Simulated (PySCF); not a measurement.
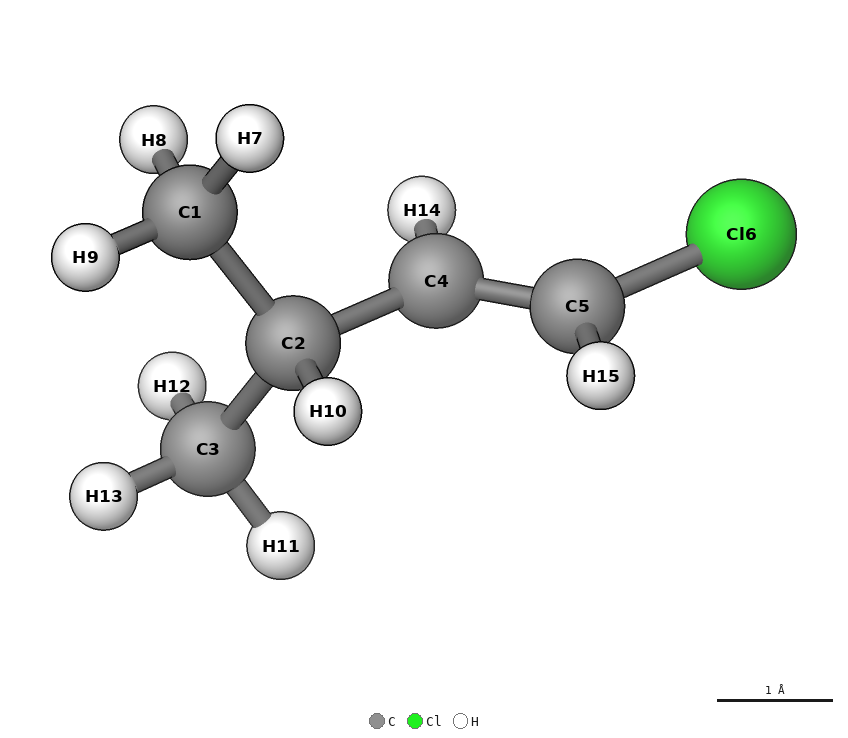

Orthographic view with a scale bar. The computed structure is the end point of a PBE0-D3(BJ)/def2-SVP optimisation. No frequency run is at hand to confirm it as a minimum.

Give an XYZ file in the frame of the picture: x to the right, y up, z towards the viewer, origin at the mean of the atomic positions.

```xyz
15
C5H9Cl
C   -1.16   0.93   0.75
C   -0.26  -0.21   0.27
C   -1.00  -1.13  -0.70
C    0.99   0.33  -0.37
C    2.22   0.11   0.09
Cl   3.64   0.74  -0.65
H   -0.64   1.57   1.47
H   -1.47   1.56  -0.10
H   -2.07   0.54   1.23
H    0.04  -0.80   1.15
H   -0.37  -1.97  -1.02
H   -1.31  -0.58  -1.60
H   -1.91  -1.54  -0.23
H    0.86   0.95  -1.27
H    2.42  -0.49   0.98
```

Cost: the PBE0-D3(BJ)/def2-SVP geometry optimisation behind this (15 atoms in its input) took 34 s of wall time on one thread (processor not recorded).
